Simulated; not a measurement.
# GeBNH₅ClO: phonon calculation

The run: phonon calculation of GeBNH₅ClO, SMILES NB(Cl)[O][GeH3]. Method and program: RHF/def2-SVP.

It belongs to a series of runs on one base structure; here: vibrations at the highest image of the band.

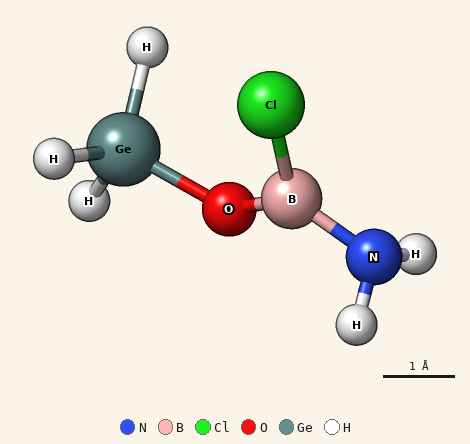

The structure (ball-and-stick view, seen at a tilt). Sticks mark near contacts. Bond lengths as drawn: B–Cl 1.81 Å, B–N 1.45 Å, B–O 1.33 Å, Ge–H 1.53 Å, Ge–O 1.79 Å and H–N 1.01 Å.

Key numbers:

```tsv
quantity	value
outcome	converged
total energy	−73236.4547 eV
mean-field energy	−73236.4547 eV
largest force (length of the vector)	0.002 eV/Å
hardware	2 threads of AMD EPYC (Zen 5), 16 GiB of memory available, shared host
wall time	47 s (CPU time 89 s)
peak memory	0.29 GiB
```

The input:
```yaml
crystal:
  periodic: [false, false, false]
  atoms:
    - { symbol: "N", position_ang: [-1.151485, 1.527314, 1.315264] }
    - { symbol: B, position_ang: [-0.635449, 0.309435, 0.719147] }
    - { symbol: Cl, position_ang: [-1.230345, -1.28259, 1.346807] }
    - { symbol: O, position_ang: [0.256279, 0.280315, -0.269342] }
    - { symbol: Ge, position_ang: [1.057254, -1.03717, -1.182402] }
    - { symbol: H, position_ang: [-0.4133, 2.084598, 1.712058] }
    - { symbol: H, position_ang: [-1.608744, 2.107118, 0.631467] }
    - { symbol: H, position_ang: [-0.018106, -1.849193, -1.89866] }
    - { symbol: H, position_ang: [1.863375, -1.88218, -0.200128] }
    - { symbol: H, position_ang: [1.96342, -0.308749, -2.171413] }
basis:
  gaussian: { orbitals: def2-SVP }
hamiltonian:
  xc: hf
phonons: {}
```

Run as:
```bash
dft run input.yaml --threads 2 --pin off --max-ram 3072MiB --backend cpu --events-out ev --progress --plain --runs-dir out
```

What the program printed:
```
Engine: dft, x86_64-unknown-linux-gnu
Functional definition: HF
  exchange = exact_x
  correlation = 0
1252 factors; integrals over basis functions are off by at most 3.1e-4 eV
mean field evaluation 1: about -73232.5725 eV, gradient 4.1e1 eV
mean field evaluation 2: about -73232.7110 eV, gradient 4.2e1 eV
mean field evaluation 4: about -73236.4026 eV, gradient 3.7e0 eV
mean field evaluation 8: about -73236.4547 eV, gradient 8.9e-2 eV
mean field -73236.45469693 eV, -2691.3900686601 hartree, gradient 3.1e-5 eV, S^2 0.000000; 0 other end points of the search recorded, 0 dependent functions left out
the calculation of the forces begins
reference -73236.45469693 eV, -2691.3900686601 hartree; 37, 37 occupied and 80, 80 virtual orbitals, 1252 factors
these checks for a lower state are left out or cut short: stability, starts, cluster_reference, orbital_swaps, neighbouring_geometries, increment
1252 factors; integrals over basis functions are off by at most 3.1e-4 eV
mean field evaluation 16: about -73236.4546 eV, gradient 5.1e-4 eV
mean field -73236.45455433 eV, -2691.3900634198 hartree, gradient 3.7e-6 eV, S^2 0.000000; 0 other end points of the search recorded, 0 dependent functions left out
[... from here on the field's lines of each further geometry are left out, up to the last ...]
the calculation of the forces begins
reference -73236.45466635 eV, -2691.3900675366 hartree; 37, 37 occupied and 80, 80 virtual orbitals, 1252 factors
these checks for a lower state are left out or cut short: stability, starts, cluster_reference, orbital_swaps, neighbouring_geometries, increment
1252 factors; integrals over basis functions are off by at most 3.1e-4 eV
mean field -73236.45466943 eV, -2691.3900676496 hartree, gradient 2.4e-6 eV, S^2 0.000000; 0 other end points of the search recorded, 0 dependent functions left out
the calculation of the forces begins
reference -73236.45466943 eV, -2691.3900676496 hartree; 37, 37 occupied and 80, 80 virtual orbitals, 1252 factors
WARN: phonons: modes at or below zero, which the zero-point energy, F, S and C_V leave out: 1, the lowest at -453.48 cm⁻¹. A minimum has none, and a first-order saddle one
Total energy: -73236.45469693 eV, -2691.3900686601 hartree
Atom 0 at    -1.151485     1.527314     1.315264 Å, force     0.000371    -0.001024     0.000804 eV/Å
Atom 1 at    -0.635449     0.309435     0.719147 Å, force     0.000981    -0.000173     0.000570 eV/Å
Atom 2 at    -1.230345    -1.282590     1.346807 Å, force     0.000217     0.000847    -0.000090 eV/Å
Atom 3 at     0.256279     0.280315    -0.269342 Å, force    -0.000091    -0.001173    -0.001575 eV/Å
Atom 4 at     1.057254    -1.037170    -1.182402 Å, force    -0.000293     0.000603     0.001696 eV/Å
Atom 5 at    -0.413300     2.084598     1.712058 Å, force    -0.001167    -0.000324     0.000166 eV/Å
Atom 6 at    -1.608744     2.107118     0.631467 Å, force     0.000280     0.000953    -0.000886 eV/Å
Atom 7 at    -0.018106    -1.849193    -1.898660 Å, force     0.000179     0.000644    -0.000484 eV/Å
Atom 8 at     1.863375    -1.882180    -0.200128 Å, force     0.000207    -0.000375     0.000401 eV/Å
Atom 9 at     1.963420    -0.308749    -2.171413 Å, force    -0.000684     0.000022    -0.000603 eV/Å
Dipole moment:     0.389667     0.173555    -0.427972 e Å
Vibrations: -453.48 102.76 105.50 130.62 320.20 416.58 527.35 531.68 664.12 701.35 713.30 882.54 945.17 953.48 958.79 1062.27 1179.79 1480.78 1704.66 2284.05 2286.87 2304.91 3734.58 3807.39 cm⁻¹, zero-point energy 1.723302 eV
```

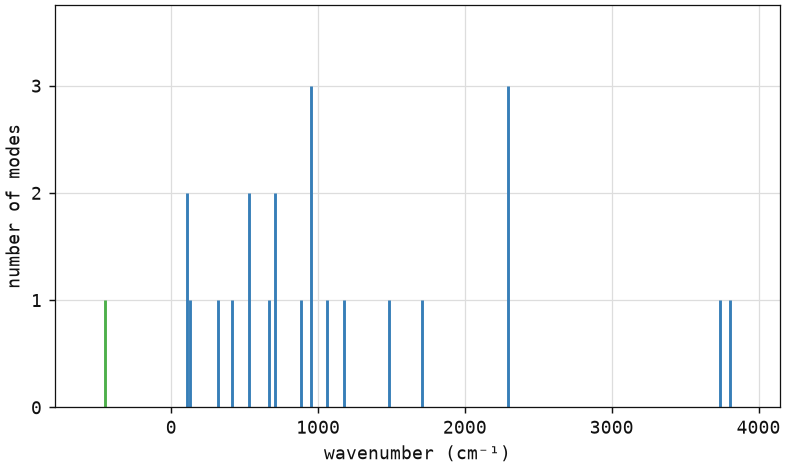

Harmonic vibrational wavenumbers from the force constants; neighbouring modes closer than 19 cm⁻¹ are counted in one stick, and imaginary ones are drawn at negative wavenumbers. 24 modes from 453i to 3807 cm⁻¹, 1 imaginary beyond 8i (453i cm⁻¹): a first-order saddle point, if the geometry is stationary.
